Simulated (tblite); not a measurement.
## C3H6F3NSi: geometry relaxation (part 1 of 2)

C3H6F3NSi, computed with GFN2-xTB geometry optimisation, gas phase (tblite 0.8.0).

It belongs to a series of runs on one base structure; here: H on C replaced by CHF2.

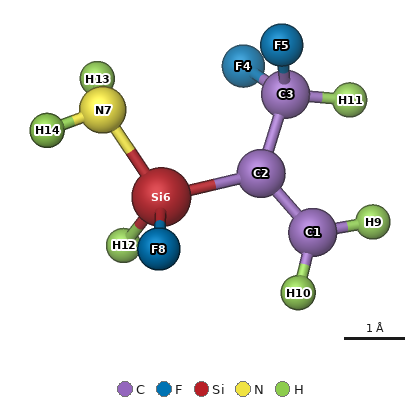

*The input geometry (ball-and-stick view, seen at a tilt; atoms are numbered from 1 in the order of the input).*

### Input
```
{"job": {"kind": "relax", "xc": "GFN2-xTB", "basis": "xTB"}, "charge": 0, "multiplicity": 1}
C     -1.595700    -1.156300     0.263100
C     -0.695700    -0.196400     0.076000
C     -1.134300     1.208700     0.021500
F     -0.584700     1.999700     0.994900
F     -0.863500     1.670800    -1.258300
Si     1.051000    -0.719000    -0.064400
N      2.118700     0.635100    -0.575700
F      1.296000    -1.990400    -1.142400
H     -2.648800    -0.904100     0.358500
H     -1.336000    -2.215400     0.326500
H     -2.261500     1.198900     0.189300
H      1.484500    -1.165200     1.293700
H      2.082100     1.409700     0.112700
H      3.087100     0.223500    -0.617500
```

The first line tells a small driver script what to run in tblite; the rest is the geometry in Å.

Launched with:
```bash
OMP_NUM_THREADS=1 python <driver script> task.json out
```

### Output
```
step      E/eV     max force
  0    -771.65515    3.013
  1    -771.94943    1.209
  2    -772.08168    1.135
  3    -772.12576    0.937
  4    -772.17035    0.646
  5    -772.19883    0.654
  6    -772.23292    0.563
  7    -772.25999    0.401
  8    -772.27457    0.245
  9    -772.28211    0.187
 10    -772.28805    0.213
 11    -772.29441    0.225
 12    -772.29954    0.174
 13    -772.30338    0.152
 14    -772.30666    0.172
 15    -772.31005    0.150
 16    -772.31339    0.137
 17    -772.31584    0.106
 18    -772.31733    0.099
 19    -772.31855    0.102
 20    -772.32019    0.131
 21    -772.32254    0.167
 22    -772.32513    0.169
 23    -772.32704    0.107
 24    -772.32819    0.096
 25    -772.32923    0.097
 26    -772.33053    0.105
 27    -772.33178    0.110
 28    -772.33286    0.085
 29    -772.33409    0.108
 30    -772.33574    0.122
 31    -772.33757    0.123
 32    -772.33888    0.083
 33    -772.33959    0.059
 34    -772.34011    0.067
 35    -772.34057    0.067
 36    -772.34084    0.036
 37    -772.34097    0.032
 38    -772.34106    0.031
 39    -772.34121    0.039
 40    -772.34142    0.047
 41    -772.34161    0.034
 42    -772.34175    0.026
 43    -772.34187    0.036
 44    -772.34205    0.048
 45    -772.34234    0.053
 46    -772.34266    0.048
 47    -772.34293    0.038
 48    -772.34313    0.038
 49    -772.34335    0.046
 50    -772.34367    0.062
 51    -772.34409    0.070
 52    -772.34454    0.067
 53    -772.34498    0.061
 54    -772.34540    0.055
 55    -772.34578    0.050
 56    -772.34612    0.051
 57    -772.34647    0.062
 58    -772.34692    0.075
 59    -772.34756    0.082
 60    -772.34829    0.101
 61    -772.34914    0.068
 62    -772.34989    0.075
 63    -772.35051    0.094
 64    -772.35137    0.080
 65    -772.35351    0.094
 66    -772.35485    0.148
 67    -772.35536    0.201
 68    -772.35743    0.112
 69    -772.35855    0.075
 70    -772.36056    0.110
 71    -772.36190    0.121
 72    -772.36420    0.121
 73    -772.36547    0.095
 74    -772.36633    0.091
 75    -772.36703    0.107
 76    -772.36782    0.100
 77    -772.36914    0.103
 78    -772.37047    0.083
 79    -772.37201    0.138
 80    -772.37378    0.130
 81    -772.37540    0.130
 82    -772.37505    0.241
 83    -772.37777    0.134
 84    -772.37850    0.113
 85    -772.37920    0.058
 86    -772.37964    0.051
 87    -772.37991    0.057
 88    -772.38038    0.056
 89    -772.38106    0.101
 90    -772.38189    0.112
 91    -772.38286    0.139
 92    -772.38416    0.177
 93    -772.38533    0.132
 94    -772.38636    0.145
 95    -772.38734    0.097
 96    -772.38821    0.082
 97    -772.38869    0.054
 98    -772.38918    0.061
 99    -772.38974    0.054
100    -772.39021    0.057
101    -772.39094    0.101
102    -772.39158    0.067
103    -772.39228    0.078
104    -772.39301    0.070
105    -772.39375    0.052
106    -772.39420    0.058
107    -772.39459    0.048
108    -772.39493    0.063
109    -772.39530    0.064
110    -772.39566    0.037
111    -772.39585    0.040
112    -772.39615    0.037
113    -772.39656    0.042
114    -772.39690    0.040
115    -772.39705    0.030
116    -772.39711    0.031
117    -772.39715    0.017
118    -772.39721    0.019
119    -772.39726    0.024
120    -772.39733    0.038
121    -772.39750    0.052
122    -772.39783    0.066
123    -772.39832    0.078
124    -772.39882    0.064
125    -772.39917    0.039
126    -772.39940    0.032
127    -772.39965    0.027
128    -772.39994    0.035
129    -772.40016    0.031
130    -772.40007    0.091
131    -772.40046    0.048
132    -772.40061    0.036
133    -772.40095    0.025
134    -772.40141    0.040
135    -772.40170    0.040
136    -772.40194    0.035
137    -772.40203    0.018
138    -772.40212    0.030
139    -772.40220    0.024
140    -772.40230    0.020
141    -772.40234    0.016
142    -772.40239    0.019
143    -772.40241    0.014
144    -772.40242    0.007
```

### Trajectory as extended XYZ (Å, eV, eV/Å), 16 of the 145 frames kept, from step=0 to step=144
```
14
Properties=species:S:1:pos:R:3:forces:R:3 step=0 energy=-771.65515
C    -1.5957   -1.1563    0.2631   -0.4090  -0.0780   0.0710
C    -0.6957   -0.1964    0.0760   -0.6430  -1.0510   0.2620
C    -1.1343    1.2087    0.0215   -1.2520  -0.0860  -0.4150
F    -0.5847    1.9997    0.9949    0.0260  -0.1930  -0.9380
F    -0.8635    1.6708   -1.2583   -0.1410   0.4060   1.2570
Si    1.0510   -0.7190   -0.0644    2.9360   0.1430  -0.6620
N     2.1187    0.6351   -0.5757    0.0960  -1.6470   1.0720
F     1.2960   -1.9904   -1.1424   -0.3520   1.4020   1.1620
H    -2.6488   -0.9041    0.3585    0.1090  -0.2320   0.0550
H    -1.3360   -2.2154    0.3265   -0.0960   0.5850  -0.1320
H    -2.2615    1.1989    0.1893    0.8750   0.6280  -0.3210
H     1.4845   -1.1652    1.2937   -0.2160  -0.2480  -0.5360
H     2.0821    1.4097    0.1127    0.2400  -0.6640  -0.8390
H     3.0871    0.2235   -0.6175   -1.1730   1.0340  -0.0360
14
Properties=species:S:1:pos:R:3:forces:R:3 step=10 energy=-772.28805
C    -1.6377   -1.1892    0.2677   -0.0150   0.0230  -0.0240
C    -0.7232   -0.2485    0.0747    0.2090   0.0200   0.0060
C    -1.1702    1.1855   -0.0089    0.1000  -0.1810   0.0510
F    -0.5267    1.9478    0.9246   -0.0410  -0.0360  -0.0340
F    -0.8703    1.7548   -1.2037    0.0440  -0.0810   0.0410
Si    1.1309   -0.7022    0.0420   -0.1550  -0.0320   0.0950
N     2.1517    0.5574   -0.4920   -0.0970   0.0320   0.0800
F     1.2801   -1.8674   -1.0579    0.0290  -0.0390   0.0010
H    -2.6898   -0.9606    0.3681    0.0110  -0.0370  -0.0740
H    -1.3692   -2.2333    0.3207   -0.0020   0.1260   0.0320
H    -2.2568    1.2979    0.1468    0.0650   0.0770   0.0350
H     1.4802   -1.3337    1.3179   -0.0830  -0.0190  -0.0880
H     2.0867    1.4384   -0.0131   -0.0230   0.1780  -0.0520
H     3.1137    0.3525   -0.7093   -0.0420  -0.0330  -0.0680
14
Properties=species:S:1:pos:R:3:forces:R:3 step=19 energy=-772.31855
C    -1.6425   -1.1929    0.2606    0.0000   0.0160  -0.0080
C    -0.7172   -0.2589    0.0990    0.0600   0.0320   0.0240
C    -1.1400    1.1746    0.0034    0.0300  -0.0400   0.0090
F    -0.4874    1.9371    0.9292   -0.0070  -0.0160  -0.0080
F    -0.8168    1.7193   -1.1980    0.0020  -0.0170   0.0220
Si    1.1256   -0.7070    0.0764   -0.0510  -0.0010   0.0280
N     2.1193    0.5763   -0.4377   -0.0320  -0.0100  -0.0660
F     1.3028   -1.8583   -1.0385    0.0280   0.0140  -0.0120
H    -2.6978   -0.9616    0.3090    0.0340  -0.0640  -0.0150
H    -1.3625   -2.2309    0.3400   -0.0860   0.0530  -0.0130
H    -2.2233    1.3196    0.1571    0.0650   0.0380  -0.0160
H     1.4386   -1.4011    1.3207    0.0310   0.0110   0.0430
H     2.0519    1.5136   -0.0801   -0.0810  -0.0530   0.0270
H     3.0486    0.3696   -0.7632    0.0070   0.0380  -0.0150
14
Properties=species:S:1:pos:R:3:forces:R:3 step=29 energy=-772.33409
C    -1.6556   -1.1907    0.2480    0.0300   0.0010   0.0000
C    -0.7053   -0.2750    0.1288   -0.0470   0.0440   0.0120
C    -1.0951    1.1683    0.0178   -0.0130   0.0030  -0.0070
F    -0.4380    1.9327    0.9400    0.0420  -0.0540  -0.0330
F    -0.7498    1.6844   -1.1903    0.0070   0.0180   0.0370
Si    1.1361   -0.7349    0.1036   -0.0870   0.0430  -0.0470
N     2.0498    0.5829   -0.4720    0.0120  -0.0080   0.0460
F     1.3399   -1.8679   -1.0253   -0.0070  -0.0360   0.0620
H    -2.7117   -0.9539    0.2556    0.0910  -0.0040   0.0150
H    -1.3940   -2.2322    0.3325   -0.0710   0.0070  -0.0270
H    -2.1735    1.3548    0.1602    0.0400  -0.0540  -0.0230
H     1.4658   -1.4039    1.3587    0.0410   0.0140  -0.0250
H     1.9398    1.5039   -0.0830   -0.0180   0.0030  -0.0080
H     2.9908    0.4311   -0.7967   -0.0200   0.0230  -0.0010
14
Properties=species:S:1:pos:R:3:forces:R:3 step=38 energy=-772.34106
C    -1.6648   -1.1908    0.2373    0.0000   0.0010  -0.0110
C    -0.7030   -0.2873    0.1247   -0.0170   0.0030  -0.0030
C    -1.0706    1.1610    0.0193   -0.0050  -0.0010  -0.0010
F    -0.3965    1.9055    0.9448   -0.0060  -0.0110   0.0010
F    -0.7168    1.6827   -1.1838    0.0040  -0.0020   0.0130
Si    1.1361   -0.7435    0.1079   -0.0080  -0.0020  -0.0080
N     2.0215    0.5919   -0.4668   -0.0060  -0.0080  -0.0100
F     1.3426   -1.9088   -0.9857    0.0050   0.0020  -0.0010
H    -2.7143   -0.9337    0.2485    0.0160   0.0100   0.0020
H    -1.4310   -2.2391    0.3092   -0.0070   0.0060  -0.0050
H    -2.1457    1.3605    0.1584    0.0140  -0.0180   0.0150
H     1.5091   -1.3866    1.3622   -0.0080   0.0060   0.0270
H     1.8738    1.5110   -0.0860    0.0140   0.0040  -0.0270
H     2.9591    0.4769   -0.8120    0.0050   0.0110   0.0110
14
Properties=species:S:1:pos:R:3:forces:R:3 step=48 energy=-772.34313
C    -1.6703   -1.1899    0.2235   -0.0020  -0.0090  -0.0120
C    -0.6991   -0.2969    0.1154   -0.0240   0.0040   0.0150
C    -1.0639    1.1514    0.0319    0.0000   0.0150  -0.0090
F    -0.3842    1.8786    0.9665   -0.0240   0.0210  -0.0020
F    -0.7125    1.6885   -1.1648    0.0060   0.0280   0.0040
Si    1.1413   -0.7416    0.1111   -0.0070  -0.0040  -0.0140
N     2.0197    0.5887   -0.4878   -0.0020  -0.0040   0.0020
F     1.3590   -1.9215   -0.9638    0.0120  -0.0200   0.0120
H    -2.7138   -0.9096    0.2431    0.0000  -0.0320  -0.0060
H    -1.4545   -2.2420    0.2829   -0.0010  -0.0100  -0.0030
H    -2.1392    1.3464    0.1755    0.0250   0.0170   0.0230
H     1.4992   -1.3519    1.3869    0.0160   0.0010   0.0020
H     1.8483    1.5168   -0.1402    0.0060   0.0040  -0.0170
H     2.9693    0.4827   -0.8024   -0.0040  -0.0100   0.0070
14
Properties=species:S:1:pos:R:3:forces:R:3 step=58 energy=-772.34692
C    -1.6804   -1.1924    0.1835    0.0100   0.0010  -0.0110
C    -0.7031   -0.3017    0.1008   -0.0500   0.0060   0.0560
C    -1.0595    1.1534    0.0697   -0.0030   0.0080  -0.0300
F    -0.3710    1.8498    1.0216   -0.0330  -0.0330   0.0010
F    -0.7062    1.7284   -1.1098   -0.0150   0.0140  -0.0040
Si    1.1410   -0.7393    0.1170    0.0070   0.0220  -0.0200
N     2.0149    0.5683   -0.5371    0.0040   0.0240  -0.0090
F     1.4067   -1.9712   -0.8877   -0.0490   0.0040   0.0260
H    -2.7247   -0.9133    0.2121    0.0320   0.0130  -0.0130
H    -1.4765   -2.2485    0.2149    0.0450   0.0030  -0.0210
H    -2.1336    1.3533    0.2243    0.0630  -0.0090   0.0080
H     1.5032   -1.2717    1.4246    0.0040  -0.0170   0.0330
H     1.8008    1.5182   -0.2836   -0.0050  -0.0240  -0.0030
H     2.9878    0.4662   -0.7724   -0.0100  -0.0120  -0.0120
14
Properties=species:S:1:pos:R:3:forces:R:3 step=67 energy=-772.35536
C    -1.6562   -1.2002    0.0779    0.0170   0.0670  -0.0930
C    -0.6972   -0.2858    0.0872   -0.1190  -0.0250   0.1240
C    -1.0559    1.1667    0.1600   -0.0150   0.0150   0.0070
F    -0.3596    1.7850    1.1587   -0.0060  -0.0040  -0.0460
F    -0.7046    1.8258   -0.9797   -0.0030  -0.0200   0.0670
Si    1.1390   -0.7097    0.1740    0.0980  -0.0610  -0.0840
N     1.9943    0.5075   -0.6621    0.1050   0.0510   0.0700
F     1.3669   -2.0729   -0.6617   -0.0160   0.0530   0.0340
H    -2.7038   -0.9381    0.0894   -0.0230  -0.0250  -0.0110
H    -1.4224   -2.2507    0.0214   -0.0030   0.0720   0.0250
H    -2.1245    1.3718    0.3367    0.0190  -0.0730  -0.0240
H     1.5154   -1.0998    1.5300   -0.0090   0.0670  -0.0220
H     1.7113    1.4761   -0.6063    0.0730  -0.1870   0.0050
H     2.9967    0.4238   -0.7477   -0.1170   0.0690  -0.0540
```

Run time: the GFN2-xTB geometry optimisation behind this (14 atoms in its input) took 1.6 s of wall time on one thread of Arm Neoverse N1, with a peak memory of 0.18 GiB. The host was shared with other jobs.
